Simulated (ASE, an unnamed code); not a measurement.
# Twisted h-AlN/h-SiC alternating trilayer, 52.66° (366 atoms): a single point

Wanted: forces and levels of twisted h-AlN/h-SiC alternating trilayer, 52.66° (366 atoms).

Program: the unnamed code. Level of theory: Kohn-Sham DFT, PBE+D3(BJ), PAW (set soft_2), localised support functions (medium). Results are calculated unless marked as measured.

## Step 1: Set-up

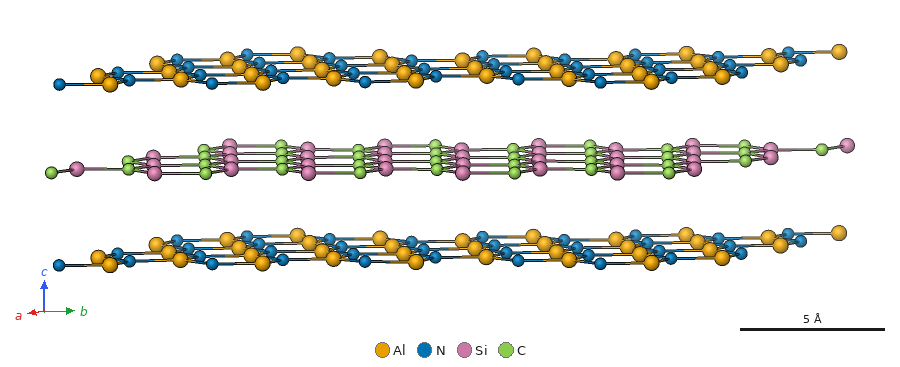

Start, viewed in part; aluminium orange, nitrogen blue, silicon pink, carbon green. Drawn is a slice 12 Å thick, seen along the normal of the bc plane.

The cell holds 366 atoms: 122 Al, 122 N, 61 Si and 61 C. Cell: a = 24.329 Å, b = 24.329 Å, c = 20.350 Å, α = 90.0°, β = 90.0°, γ = 120.0°. It derives from AlN and SiC. h-AlN (a = 3.13 Å) under h-SiC (a = 3.1 Å), alternating trilayer, commensurate cell of 61 unit cells a layer, twist 52.66 deg, both strained to the mean lattice constant; facing planes 3.16, 3.19 Å apart; 14 Å of vacuum; layers as built, displaced by a Gaussian of 0.01 Å. Regions: layer 1, 122 atoms (61 Al and 61 N); layer 2, 122 atoms (61 Si and 61 C); layer 3, 122 atoms (61 Al and 61 N). Vacuum lies along c.

Before any run, some limits are plain. Beside vacuum, support functions can miss their usual error bounds without a warning. Only the Γ point is sampled, in a cell whose shortest periodic width is 21 Å.

## Step 2: Support functions medium

One self-consistent run at the given positions yields energy and forces.

Contents of input.yaml:

```yaml
crystal:
  lattice:
    - [24.3289, 0.0, 0.0]
    - [-12.16445, 21.06945, 0.0]
    - [0.0, 0.0, 20.35]
  atoms:
    - { symbol: Al, position: [0.08733, 0.86405, 0.34372] }
    - { symbol: "N", position: [0.09351, 0.79364, 0.34386] }
    - { symbol: Al, position: [0.15281, 0.01072, 0.34397] }
    - { symbol: "N", position: [0.15847, 0.9406, 0.3434] }
    - { symbol: Al, position: [0.10347, 0.64938, 0.34316] }
    - { symbol: "N", position: [0.11006, 0.57923, 0.34347] }
    - { symbol: Al, position: [0.16997, 0.79837, 0.3441] }
    - { symbol: "N", position: [0.17516, 0.72729, 0.34398] }
    - { symbol: Al, position: [0.23484, 0.94473, 0.34387] }
    - { symbol: "N", position: [0.24022, 0.87373, 0.3434] }
    - { symbol: Al, position: [0.11928, 0.43684, 0.34462] }
    - { symbol: "N", position: [0.12551, 0.36638, 0.3438] }
    - { symbol: Al, position: [0.18587, 0.58508, 0.34548] }
    - { symbol: "N", position: [0.19126, 0.51306, 0.3446] }
    - { symbol: Al, position: [0.25208, 0.73234, 0.34371] }
    - { symbol: "N", position: [0.25734, 0.66178, 0.34386] }
    - { symbol: Al, position: [0.31721, 0.87934, 0.34406] }
    - { symbol: "N", position: [0.322, 0.80945, 0.34368] }
    - { symbol: Al, position: [0.38249, 0.02687, 0.34418] }
    - { symbol: "N", position: [0.38858, 0.95724, 0.34408] }
    - { symbol: Al, position: [0.07079, 0.07635, 0.34439] }
    - { symbol: "N", position: [0.07732, 0.00563, 0.34413] }
    - { symbol: Al, position: [0.13663, 0.22379, 0.3434] }
    - { symbol: "N", position: [0.14249, 0.15314, 0.34447] }
    - { symbol: Al, position: [0.20095, 0.37086, 0.34368] }
    - { symbol: "N", position: [0.20686, 0.30031, 0.34355] }
    - { symbol: Al, position: [0.26732, 0.51876, 0.34368] }
    - { symbol: "N", position: [0.27224, 0.44779, 0.34432] }
    - { symbol: Al, position: [0.33371, 0.66732, 0.34382] }
    - { symbol: "N", position: [0.33851, 0.59445, 0.34403] }
    - { symbol: Al, position: [0.39896, 0.8134, 0.34461] }
    - { symbol: "N", position: [0.40347, 0.74273, 0.34374] }
    [... 328 atom lines left out ...]
    - { symbol: Al, position: [0.03966, 0.50255, 0.65614] }
    - { symbol: "N", position: [0.04396, 0.43202, 0.65657] }
    - { symbol: Al, position: [0.98942, 0.14218, 0.6558] }
    - { symbol: "N", position: [0.99467, 0.07105, 0.656] }
    - { symbol: Al, position: [0.05483, 0.28902, 0.65617] }
    - { symbol: "N", position: [0.05973, 0.21909, 0.65629] }
kpoints:
  mp_grid: { grid: [1, 1, 1] }
hamiltonian:
  xc: pbe
  dispersion: d3bj
scf:
  occupations: { method: fixed }
  eigensolver: { kind: { support_functions: { accuracy: medium } } }
  mixing: { beta: 0.2 }
  max_iter: 150
output:
  forces: true
  eigenvalues: true
```

On the command line:

```sh
dft run input.yaml --threads 8 --pin off --max-ram 15872MiB --backend cpu --events-out ev --progress --plain --runs-dir out
```

Numbers of over 12 decimals in the logs are rounded to 6 here.

The log of the run:

```text
Warning: scf.eigensolver.kind.support_functions: disabling space-group detection — the functions' gradient is summed over unrotated k-points, so no spatial operation reduces the k-mesh or symmetrises the density; time reversal is kept, so that k and −k are solved as one point where they differ and the mesh holds both, and exact exchange and, on two spinor components, a DFT+U term hold to it where the run has them: [...]
settings of this run that can trade accuracy for cost: scf.eigensolver.kind.support_functions [...]
Engine: dft, aarch64-unknown-linux-gnu
Pseudopotentials: kind: paw
Pseudopotential: Al, paw, valence charge 3, recommended cutoff 420 eV (normal), Al.paw
Pseudopotential: N, paw, valence charge 5, recommended cutoff 420 eV (normal), N.paw
Pseudopotential: Si, paw, valence charge 4, recommended cutoff 420 eV (normal), Si.paw
Pseudopotential: C, paw, valence charge 4, recommended cutoff 420 eV (normal), C.paw
[... 5 lines on functional and potentials left out ...]
Crystal: 366 atoms, lattice volume = 10431.340 Å³
Basis set: ecut = 420 eV, 203787 PW (Γ), exchange–correlation on 360×360×288 points (8 copies of the dense FFT grid, shifted against one another)
Bands: 879, of which v1, the nominal top of the filled ones, is band 732 counted from 1 (731 counted from 0)
Symmetry: 1 space group operations
k-points: 1
[... 9 lines on functional and potentials left out ...]
Initial density: superposition of atomic densities (neutral atoms: chi_scale 0, normalization atom)
Initial wavefunctions: pseudopotential atomic-orbital guess
Eigensolver: Support functions (medium, 120×120×96 points, laid for a spacing of at most 0.212739 Å, radius 3.873246 Å, 280 sites without an atom, 3 species' potentials softened for the grid, 3 wholly corrected for its errors in the mean over positions, 4 with the egg-box correction, energy correction by stochastic trace)
Functional: x = pbe(κ = 0.804, μ = 0.219515), c = pbe(β = 0.066725)
SCF iter   1: F=—  HF=-167100.929713 eV  |F-HF|=—  |Δ(HF+E_count)|=         —  Δρ=1.14e-1  dr2=1.80e3  ethr=1.00e-1
preconditioner: auto → Resta (q_TF=auto, 1.967 Å⁻¹)  ε∞=6.2  [insulator: Δε(μ)=3.715 eV  Ē_g=12.146 eV  n_scr=1350 (ndim 8)  ℏωp=13.9 eV  f_vac=0.457  ε∞_Penn≈2.3  vacuum switching on, ρ_ref=2.7e-3 e/Å³]
SCF iter   2: F=—  HF=-166994.082533 eV  |F-HF|=—  |Δ(HF+E_count)|=    1.07e2  Δρ=7.53e-2  dr2=8.76e2  ethr=1.00e-1
SCF iter   3: F=—  HF=-166856.341802 eV  |F-HF|=—  |Δ(HF+E_count)|=    1.38e2  Δρ=4.91e-2  dr2=3.92e2  ethr=5.98e-2  κ⁻¹=1.0e0(r=1)
SCF iter   4: F=—  HF=-166756.245072 eV  |F-HF|=—  |Δ(HF+E_count)|=    1.00e2  Δρ=2.35e-2  dr2=4.83e1  ethr=2.68e-2  κ⁻¹=6.3e-4(r=2)
SCF iter   5: F=—  HF=-166748.906180 eV  |F-HF|=—  |Δ(HF+E_count)|=    7.34e0  Δρ=1.19e-2  dr2=1.32e1  ethr=3.30e-3  κ⁻¹=1.1e-4(r=3)
SCF iter   6: F=—  HF=-166747.258232 eV  |F-HF|=—  |Δ(HF+E_count)|=    1.65e0  Δρ=3.97e-3  dr2=3.15e0  ethr=8.99e-4  κ⁻¹=4.0e-5(r=4)
SCF iter   7: F=—  HF=-166747.970979 eV  |F-HF|=—  |Δ(HF+E_count)|=   7.13e-1  Δρ=3.04e-3  dr2=1.21e0  ethr=2.15e-4  κ⁻¹=1.5e-6(r=5)
SCF iter   8: F=—  HF=-166748.674243 eV  |F-HF|=—  |Δ(HF+E_count)|=   7.03e-1  Δρ=3.75e-3  dr2=1.92e0  ethr=8.29e-5  κ⁻¹=1.0e-6(r=6)
SCF iter   9: F=—  HF=-166748.424292 eV  |F-HF|=—  |Δ(HF+E_count)|=   2.50e-1  Δρ=1.36e-3  dr2=1.87e-1  ethr=8.29e-5  κ⁻¹=9.3e-7(r=7)
SCF iter  10: F=—  HF=-166748.425204 eV  |F-HF|=—  |Δ(HF+E_count)|=   9.13e-4  Δρ=7.32e-4  dr2=4.76e-2  ethr=1.28e-5  κ⁻¹=2.0e-6(r=7)
SCF iter  11: F=—  HF=-166748.456361 eV  |F-HF|=—  |Δ(HF+E_count)|=   3.12e-2  Δρ=5.54e-4  dr2=3.21e-2  ethr=3.25e-6  κ⁻¹=2.1e-6(r=7)
SCF iter  12: F=—  HF=-166748.454546 eV  |F-HF|=—  |Δ(HF+E_count)|=   1.81e-3  Δρ=1.69e-4  dr2=3.73e-3  ethr=2.19e-6  κ⁻¹=8.7e-6(r=7)
SCF iter  13: F=—  HF=-166748.458370 eV  |F-HF|=—  |Δ(HF+E_count)|=   3.82e-3  Δρ=8.04e-5  dr2=1.04e-3  ethr=2.54e-7  κ⁻¹=4.3e-5(r=7)
SCF iter  14: F=—  HF=-166748.461332 eV  |F-HF|=—  |Δ(HF+E_count)|=   2.96e-3  Δρ=8.50e-5  dr2=9.75e-4  ethr=7.10e-8  κ⁻¹=1.7e-6(r=7)
SCF iter  15: F=—  HF=-166748.463524 eV  |F-HF|=—  |Δ(HF+E_count)|=   2.19e-3  Δρ=2.87e-5  dr2=7.86e-5  ethr=6.66e-8  κ⁻¹=2.2e-6(r=7)
SCF iter  16: F=—  HF=-166748.465557 eV  |F-HF|=—  |Δ(HF+E_count)|=   2.03e-3  Δρ=1.86e-5  dr2=3.85e-5  ethr=5.37e-9  κ⁻¹=1.9e-5(r=7)
SCF iter  17: F=—  HF=-166748.467297 eV  |F-HF|=—  |Δ(HF+E_count)|=   1.74e-3  Δρ=1.55e-5  dr2=3.64e-5  ethr=2.63e-9  κ⁻¹=1.5e-5(r=7)
SCF iter  18: F=-166748.467292 eV  HF=-166748.467293 eV  |F-HF|=7.00e-7  |Δ(HF+E_count)|=   4.12e-6  Δρ=5.26e-6  dr2=2.44e-6  ethr=2.49e-9
SCF 1 converged in 18 iterations: F = -166748.499213 eV  dr2 = 2.44e-6
  greatest PAW one-centre occupation: 0.793 electrons in one spin orbital (limit 2), on the N atom at site 31 (counted from 0), in its partial waves of l = 0
SCF converged after 18 iterations
Stability not checked: this state was not tested for a lower state beside it, because the mixer in use, unlike msr1, does not test its closes by its own steps (another_mixer; see scf.mixing.algorithm and scf.lower_state_search)
Free energy (F): -166748.499213 eV
Harris-Foulkes:  -166748.499214 eV  (|F-HF|=7.00e-7)
Internal energy: -166748.499213 eV  (E = F + TS)
E sigma→0 (E₀):  -166748.499213 eV
Fermi energy:    0.108131 eV
--- Per-component energies (eV) ---
  E_band       = -8098.366474
  E_kinetic    = 27112.153115
  E_local      = -434644.942100  (includes V_loc(G=0)·N_el)
  E_nonlocal   = 10061.579581
  E_softening  = 0.056159  (part of E_nonlocal)
  E_grid_corr  = -0.026282  (part of E_nonlocal)
  E_hartree    = 206104.760515
  E_xc         = -18565.813999
  E_vxc        = -19431.422071  (∫ρ·V_xc dr)
  E_paw        = -109954.774972  (= ΣΔE_a)
  E_vpaw       = -3404.914974  (= ΣTr[D̂ρ^β])
  E_aug_tail   = 0.012455  (compensation charges beyond the density's cutoff)
  E_ewald      = 153204.817420
  E_disp       = -66.259306  (pairwise vdW)
  E_smearing   = -0.000000  (= −TS)
  E_closure    = -0.000000  (closes the sum)
  E_support_correction = -0.031921  (second-order, or where that is not computed along the SCF)
  E_support_correction_error = 3.3e-4  (of E_support_correction; not in F)
  Σ components = -166748.499213   (vs F -166748.499213, Δ=0.00e0)
--- Forces (eV/Å), atoms counted from 1 ---
  atom   1  Al     0.27284445    -0.05117729     0.26987604
  atom   2  N     -0.08191264    -0.43105770    -0.13266212
  atom   3  Al     0.20143866     0.15416612     0.33288199
  atom   4  N      0.31523710    -0.53734438    -0.13849717
  atom   5  Al     0.06664015     0.52065323     0.09453598
  atom   6  N     -0.66303433    -0.27066194    -0.21410385
  atom   7  Al    -0.33112642    -0.52873740     0.06552568
  atom   8  N      0.00185018    -0.49554188    -0.21420078
  atom   9  Al    -0.24157800     0.08015733     0.20517995
  atom  10  N      0.37258096     0.45747644    -0.19715578
  atom  11  Al     0.86052222     0.29983799     0.01496563
  atom  12  N     -0.10686233    -0.07233653    -0.20307009
  atom  13  Al     0.70002704    -0.32230980    -0.14145163
  atom  14  N     -0.54283077     0.37751664    -0.19122252
[...]
atom 365  Al    -0.55711717     0.64916721    -0.18267011
  atom 366  N      1.09995438    -0.50519463     0.13758450
  max |Σ_I F_I| component: 1.03e-2 eV/Å
--- Band table (eV) ---
  k-point 0: bands = ["-14.4525", "-14.3268", "-14.2842", "-14.2580", [... 731 levels ...], "1.7189", "1.8330", "1.8497", "1.9103", "1.9164", "1.9519", "1.9762", "2.1374", "2.1514", "2.1737", "2.2010", "2.2072"]
settings of this run that can trade accuracy for cost: scf.eigensolver.kind.support_functions [...]
```

It took 6.1 min on 8 threads of Arm Neoverse V2, shared host; peak memory 13 GiB.

The program notes that the band table was not solved further than the SCF left it and it switched symmetry off.

The run gave:

| Property | Result |
| --- | --- |
| free energy | -166748.4992 eV |
| free energy per atom | -455.5970 eV/atom |
| SCF cycles | 18 |
| r.m.s. force component | 0.3453 eV/Å |
| longest force | 1.595 eV/Å |
| Fermi energy | 0.1081 eV |
| gap (highest filled to lowest empty level) | 1.458 eV |

Length of the force by element:

```csv
element,coordination,atoms,mean length of the force (eV/Å),spread,least,most
Al,all,122,0.492,0.233,0.0566,1.22
C,all,61,0.616,0.280,0.0472,1.32
N,all,122,0.551,0.244,0.140,1.60
Si,all,61,0.536,0.285,0.116,1.46
```

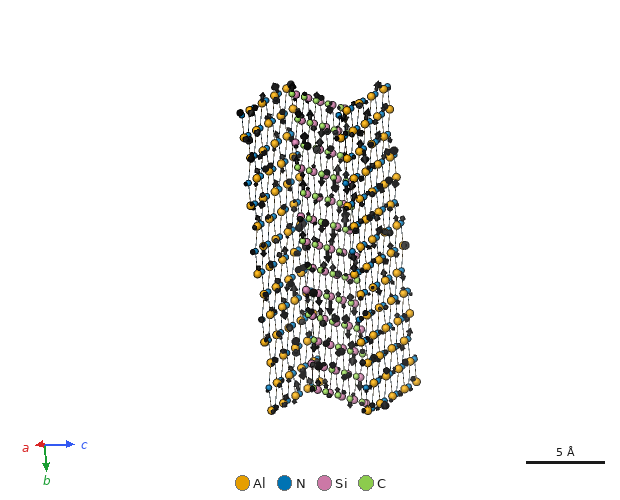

Forces as arrows; the longest in the cell is 1.60 eV/Å.

By region:

```csv
region,atoms,mean length of the force (eV/Å)
layer 1,122,0.532
layer 2,122,0.576
layer 3,122,0.512
```

The levels nearest the highest filled one (over half full), pooled over k-points and spins:

```csv
level less the highest filled one (eV),occupation
-0.185,2
-0.179,2
-0.130,2
-0.124,2
-0.0336,2
0,2
1.46,0
1.52,0
1.59,0
1.61,0
1.72,0
1.74,0
```

## Step 3: Structure statistics

These statistics describe the geometry on which the runs were made.

Normalised to the volume that the atoms fill. g(r), total and by pair (bins of 0.2 Å):

```csv
r (Å),total,Al-Al,Al-N,Al-C,Al-Si,N-N,N-C
1.70,2.42,0.00,7.50,0.00,0.00,0.00,0.00
1.90,1.92,0.00,5.55,0.00,0.00,0.00,0.00
2.10,0.00,0.00,0.00,0.00,0.00,0.00,0.00
2.30,0.00,0.00,0.00,0.00,0.00,0.00,0.00
2.50,0.00,0.00,0.00,0.00,0.00,0.00,0.00
2.70,0.00,0.00,0.00,0.00,0.00,0.00,0.00
2.90,0.00,0.00,0.00,0.00,0.00,0.00,0.00
3.10,2.97,8.67,0.00,0.21,0.23,8.67,0.18
3.30,0.56,0.00,0.00,1.21,1.26,0.00,1.29
3.50,1.17,0.00,1.93,1.33,1.05,0.00,1.07
3.70,0.94,0.00,1.33,1.06,1.12,0.00,1.17
3.90,0.49,0.00,0.00,1.11,1.14,0.00,1.08
4.10,0.43,0.00,0.00,0.97,0.90,0.00,0.99
4.30,0.46,0.00,0.00,1.10,1.09,0.00,0.98
4.50,0.40,0.00,0.00,0.77,0.99,0.00,1.03
4.70,1.65,0.00,3.71,0.93,0.98,0.00,0.97
4.90,0.40,0.00,0.00,0.84,0.89,0.00,0.87
5.10,0.32,0.00,0.00,0.88,0.58,0.00,0.60
5.30,0.97,1.86,0.00,0.70,0.89,1.80,0.88
5.50,0.72,1.03,0.00,0.77,0.89,1.09,0.91
5.70,0.32,0.00,0.00,0.84,0.66,0.00,0.59
5.90,0.31,0.00,0.00,0.70,0.65,0.00,0.68
6.10,0.32,0.03,0.00,0.62,0.75,0.05,0.77
6.30,1.07,2.49,0.00,0.66,0.65,2.46,0.60
6.50,1.07,0.00,2.50,0.65,0.64,0.00,0.63
6.70,0.39,0.00,0.47,0.67,0.62,0.00,0.68
6.90,0.27,0.00,0.00,0.63,0.60,0.00,0.57
7.10,0.82,1.69,0.54,0.54,0.62,1.68,0.65
```

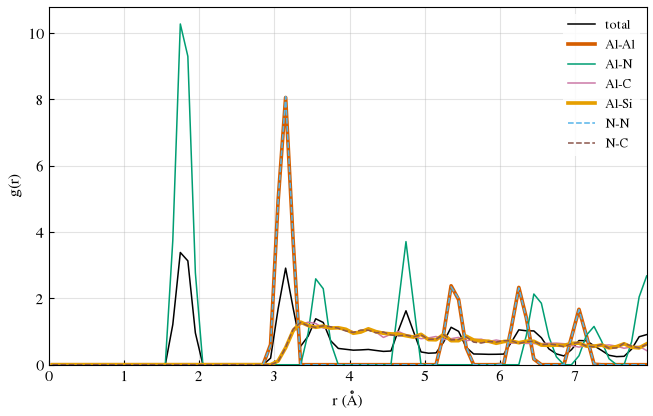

Pair distribution functions, lightly smoothed.

Bonds by pair of elements; cutoffs follow the first minimum of g(r), held within bounds set by covalent radii, and pairs that aren't listed don't count as bonded:

```csv
pair A-B,cutoff (Å),bonds,mean length (Å),spread (Å),shortest (Å),B about A,A about B
Al-N,2.25,366,1.80,0.014,1.76,3,3
C-Si,2.23,183,1.80,0.014,1.76,3,3
```

How many atoms have how many bonded neighbours:

```csv
element,mean,3
Al,3,122
C,3,61
N,3,122
Si,3,61
```

Bond angles, per cent of each kind in bins of 5°:

```csv
angle (°),N-Al-N,Al-N-Al,C-Si-C,Si-C-Si
115–120,50.0,51.4,51.4,49.7
120–125,50.0,48.6,48.6,50.3
```

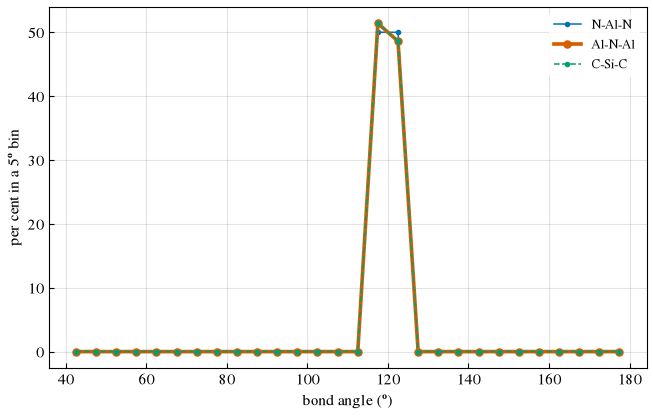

Distributions of the most common bond angles.

Bond angles (no mean is given where the spread exceeds 20°):

```csv
angle,count,mean (°),spread (°)
N-Al-N,366,120,0.7
Al-N-Al,366,120,0.7
C-Si-C,183,120,0.7
Si-C-Si,183,120,0.7
```

With the cutoffs above, all Al atoms have 3, all C atoms have 3, all N atoms have 3 and all Si atoms have 3 bonded neighbours. The N-Al-N angle averages 120° with a spread of 0.7°.

Local excerpt of 16 atoms (numbers count through the whole input) about N324, which bears the longest force; x, y, z are measured from there.

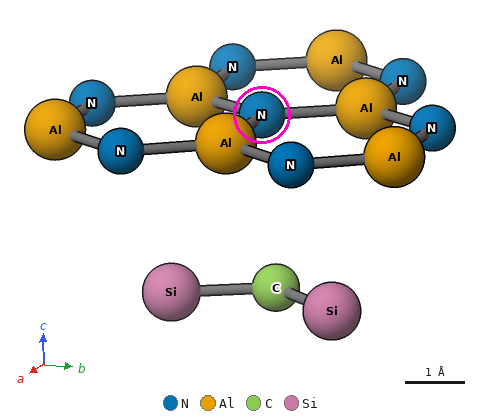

The atoms of the table, within 3.6 Å (arrows a, b, c point along x, y, z); some may hide others; the central atom is ringed.

```csv
atom,x,y,z,distance (Å),bonds,Fx,Fy,Fz (eV/Å)
N324,0.00,0.00,0.00,0.00,3,1.16,1.04,0.31
Al321,-0.77,-1.58,-0.03,1.76,3,-0.32,-0.96,0.18
Al323,-0.97,1.53,0.00,1.81,3,-0.26,-0.24,0.15
Al335,1.82,0.14,-0.01,1.83,3,-0.34,-0.67,0.01
N308,-2.56,-1.71,0.01,3.08,3,0.06,0.03,0.19
N322,0.22,-3.10,-0.02,3.10,3,0.12,0.07,0.24
N310,-2.77,1.40,-0.02,3.11,3,0.20,-0.35,0.30
N326,-0.18,3.14,0.01,3.14,3,0.08,-0.28,0.28
N336,2.84,-1.38,-0.01,3.15,3,-0.58,0.51,0.27
N338,2.64,1.74,-0.02,3.16,3,-0.47,0.22,0.34
C148,-0.37,0.00,-3.19,3.21,3,-0.82,0.18,-0.02
Al307,-3.58,-0.21,-0.01,3.58,3,0.50,0.01,0.04
Si145,0.62,1.51,-3.20,3.59,3,-0.10,-0.33,-0.01
Al291,2.03,-2.98,0.00,3.60,3,-0.60,0.19,-0.07
Al337,1.62,3.23,-0.02,3.61,3,0.20,0.39,0.18
Si147,0.41,-1.62,-3.21,3.61,3,0.41,0.37,0.06
```

The column of bonds counts only the pairs Al-N within 2.25 Å, C-Si within 2.23 Å; other neighbours, such as metal atoms beside each other in a compound, aren't counted, and periodic images can show an atom twice.

## Step 4: Outcome

* free energy per atom: -455.5970 eV/atom
* r.m.s. force component: 0.3453 eV/Å
* gap (highest filled to lowest empty level): 1.458 eV
* wall time of the 1 DFT run: 6.1 min

The highest filled and lowest empty levels differ by 1.46 eV (at Γ alone); a semilocal functional tends to put such gaps too low. With the cutoffs above, all Al atoms have 3, all C atoms have 3, all N atoms have 3 and all Si atoms have 3 bonded neighbours.

What to keep in mind: The geometry was built by rule, was displaced at random and isn't relaxed at this level: its force components are 0.35 eV/Å r.m.s.

[Logs are printed without paths, hosts, clocks, repeated set-up lines and the standing remarks that a program may print on its own settings, such as how far it seeks lower states.]

[Hosts, paths, dates, database ids (printed as entryN), source tags and the programs' standing remarks are cut or masked in the printed files.]
